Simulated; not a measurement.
A series of calculations on AlN2H9O

Part 1: Relaxation

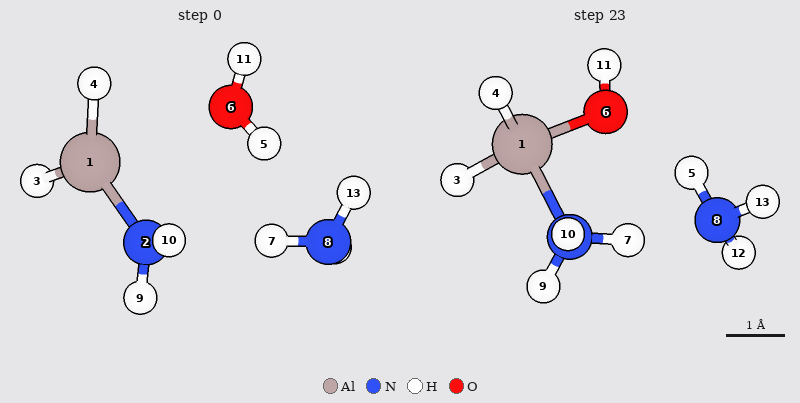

The structure of AlN₂H₉O before (left) and after (right) a relaxation, at one scale.

A ball-and-stick model, seen at a tilt.

The run was meant to prepare an end point of a later path (reaction) calculation, from a guessed geometry; whether the relaxed structure still is that end point isn't judged here.

Computed with RKS PBE0-D4/def2-SVP. (no spin polarisation; force threshold 0.03 eV/Å; at most 50 steps)

Question: What changed between the two?

Answer: The energy falls by 2.034 eV in 20 accepted moves (23 points after the start). The largest force component goes from 1.5 to 0.018 eV/Å. The line search rejected the trial steps at points 4, 17, 21 of the run, counted from 0. The largest moves after the best rigid fit, 0.80 Å, are those of H5 and H7. Largest moves by element: H 0.80 Å, O 0.74 Å, Al 0.71 Å, N 0.50 Å. Some distances before and after: Al1–O6 3.156 → 1.773 Å, H5–N8 2.316 → 1.034 Å, N2–H7 2.317 → 1.062 Å, H5–O6 0.969 → 1.859 Å. New bonds form, among them: Al1–O6 (3.16 → 1.77 Å), H5–N8 (2.32 → 1.03 Å), N2–H7 (2.32 → 1.06 Å). Bonds break, among them: H5–O6 (0.97 → 1.86 Å), H7–N8 (1.02 → 1.77 Å). Among the angles between lasting bonds that change: N2–Al1–H3 117.7° → 103.4°, N2–Al1–H4 115.5° → 103.6°, Al1–N2–H9 123.4° → 112.5°.

Part 2: Relaxation

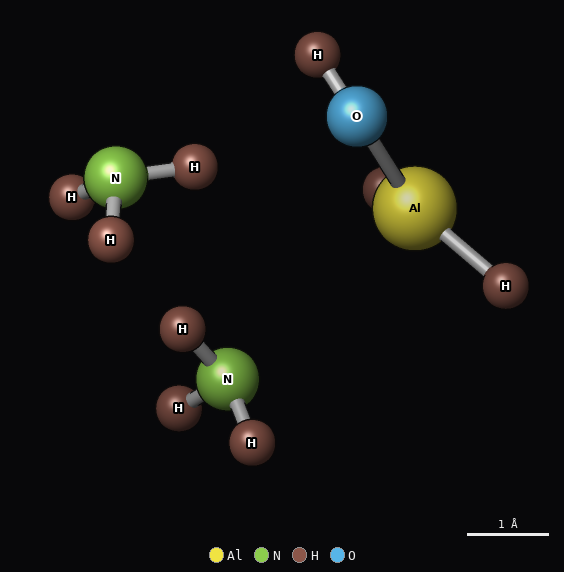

This is the input geometry for a relaxation of AlN₂H₉O. The picture is a ball-and-stick view, seen at a tilt.

The run was meant to prepare an end point of a later path (reaction) calculation, from a guessed geometry; whether the relaxed structure still is that end point isn't judged here.

These are results of RKS PBE0-D4/def2-SVP, not measurements.

Input file:
```yaml
crystal:
  periodic: [false, false, false]
  atoms:
    - { symbol: Al, position_ang: [-2.106248, -0.09641, -0.82564] }
    - { symbol: "N", position_ang: [0.820956, -1.368745, -0.636888] }
    - { symbol: H, position_ang: [-2.064865, -0.063735, -2.40371] }
    - { symbol: H, position_ang: [-2.853726, -1.175142, 0.072617] }
    - { symbol: H, position_ang: [0.627007, 1.278505, 0.78729] }
    - { symbol: O, position_ang: [-1.490794, 1.403293, -0.011829] }
    - { symbol: H, position_ang: [1.227038, -0.638512, -0.050067] }
    - { symbol: "N", position_ang: [1.489672, 1.210861, 1.328413] }
    - { symbol: H, position_ang: [1.325994, -1.378435, -1.520164] }
    - { symbol: H, position_ang: [0.974815, -2.265715, -0.182151] }
    - { symbol: H, position_ang: [-1.725304, 1.542911, 0.91057] }
    - { symbol: H, position_ang: [2.280838, 1.21768, 0.690164] }
    - { symbol: H, position_ang: [1.494617, 0.333443, 1.841397] }
basis:
  gaussian: { orbitals: def2-SVP }
hamiltonian:
  xc: pbe0
  dispersion: d4
relax:
  f_tol: 0.03
  max_steps: 50
```

Launched with:
```bash
dft run input.yaml --threads 2 --pin off --max-ram 3072MiB --backend cpu --events-out ev --progress --plain --runs-dir out
```

Where does the relaxation end?

The energy falls by 26.3 kcal/mol in 12 accepted moves (13 points after the start). The largest force component goes from 1.4 to 0.013 eV/Å. The line search rejected the trial step at point 6 of the run, counted from 0. The atom that moves furthest after the best rigid fit is Al1 (0.63 Å). By element the largest moves are Al 0.63 Å, H 0.61 Å, O 0.54 Å, N 0.54 Å. Near-neighbour distances that change, for instance: Al1–N2 3.197 → 2.040 Å, Al1–O6 1.814 → 1.762 Å, Al1–H3 1.579 → 1.605 Å, N2–H7 1.021 → 1.036 Å. New bonds form, among them: Al1–N2 (3.20 → 2.04 Å). Bond angles that change, for instance: H3–Al1–H4 126.2° → 118.9°, Al1–O6–H11 117.9° → 123.6°, H5–N8–H12 108.9° → 112.8°. Among other motions, groups turn about Al1–O6 by about 80°. Cost: 20 s on 2 threads of Intel(R) Xeon(R) 6975P-C (Granite Rapids), on a shared host, peak memory 0.23 GiB.

History of the run:

| step | E − E(0), kcal/mol | largest force component, eV/Å | note |
| --- | --- | --- | --- |
| 0 | 0.00 | 1.4226 |  |
| 1 | -5.90 | 0.9216 |  |
| 2 | -12.21 | 0.5855 |  |
| 3 | -18.70 | 1.1889 |  |
| 4 | -23.53 | 1.3143 |  |
| 5 | -25.10 | 0.7629 |  |
| 6 | -24.88 | 0.6974 | rejected |
| 7 | -25.48 | 0.4335 |  |
| 8 | -25.86 | 0.2768 |  |
| 9 | -26.20 | 0.1875 |  |
| 10 | -26.21 | 0.1757 |  |
| 11 | -26.25 | 0.1657 |  |
| 12 | -26.32 | 0.0317 |  |
| 13 | -26.32 | 0.0126 |  |

Final geometry:

```xyz
13

Al   -1.5372   -0.3628   -0.7410
N     0.3637   -1.0918   -0.6043
H    -1.7177   -0.1228   -2.3174
H    -2.4086   -1.5030   -0.0251
H     0.5903    1.2302    0.9876
O    -1.1500    1.0555    0.2293
H     0.8766   -0.4398    0.0156
N     1.5639    1.1378    1.3009
H     0.8426   -1.1163   -1.5048
H     0.4187   -2.0255   -0.1973
H    -1.7862    1.7384    0.4482
H     2.2281    1.1861    0.5370
H     1.7156    0.3141    1.8715
```

After the run, drawn alike:

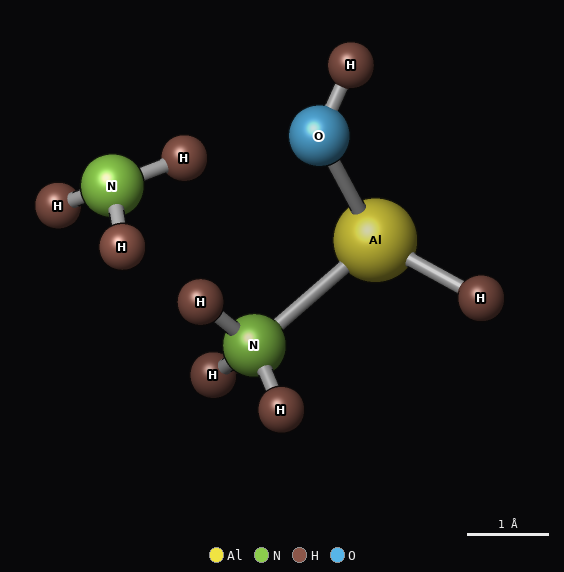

Part 3: Path

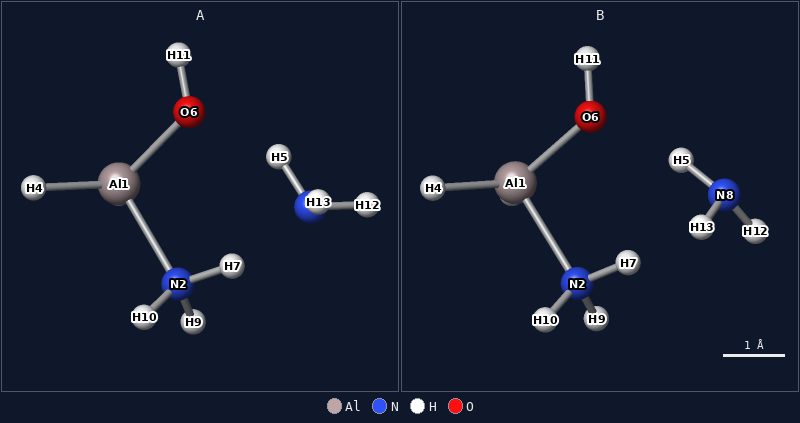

The two relaxed end points of a path for AlN2H9O. Style: ball-and-stick. Shown at a tilt.

Level of theory: RKS PBE0-D4/def2-SVP.

Set-up: 7 movable images; climbing image; force threshold 0.05 eV/Å; iteration limit 60.

Start:
```xyz
13

Al   -1.4830   -0.3385   -0.7245
N     0.3562   -1.1602   -0.6132
H    -1.6556   -0.0210   -2.2915
H    -2.4355   -1.4534   -0.0646
H     0.5945    1.1757    0.9416
O    -1.1478    1.0672    0.3025
H     0.9729   -0.5325   -0.0183
N     1.5503    0.7865    1.0094
H     0.7944   -1.2611   -1.5289
H     0.3401   -2.0856   -0.1844
H    -1.8501    1.6865    0.5116
H     2.2010    1.4902    0.6647
H     1.7627    0.6461    1.9955
```

End:
```xyz
13

Al   -1.5390   -0.3695   -0.7339
N     0.3636   -1.0943   -0.5997
H    -1.7252   -0.1381   -2.3109
H    -2.4059   -1.5074   -0.0091
H     0.5914    1.2365    0.9791
O    -1.1511    1.0546    0.2276
H     0.8775   -0.4381    0.0149
N     1.5662    1.1474    1.2896
H     0.8395   -1.1227   -1.5018
H     0.4217   -2.0258   -0.1880
H    -1.7878    1.7375    0.4450
H     2.2277    1.1929    0.5232
H     1.7213    0.3271    1.8640
```

**Predict the minimum-energy path and its barrier.**

Forward barrier 9.3 kcal/mol, backward barrier 0.1 kcal/mol, with image 7 at the top; the reaction energy is +9.2 kcal/mol. No bond forms or breaks between the ends. Among the angles between lasting bonds that change up to the highest image: H5–N8–H12 108.0° → 117.7°, H12–N8–H13 106.8° → 115.8°. The band converged in 12 iterations. The largest component of the band force went from 7.1 to 0.036 eV/Å. The climbing image converged on the top of the path. Its vibrational analysis gives one imaginary mode (402i cm⁻¹), as a transition state must have. So low a barrier is close to what the force threshold can resolve.

Energies of the converged images:

```csv
image,path (Å),E (kcal/mol)
0,0.00,0.0
1,0.13,0.0
2,0.26,0.1
3,0.40,0.5
4,0.53,1.9
5,0.66,5.2
6,0.80,8.3
7,0.93,9.3
8,1.06,9.2
```

The geometry at the top of the path:

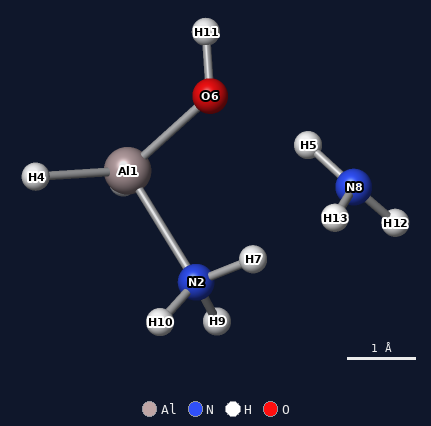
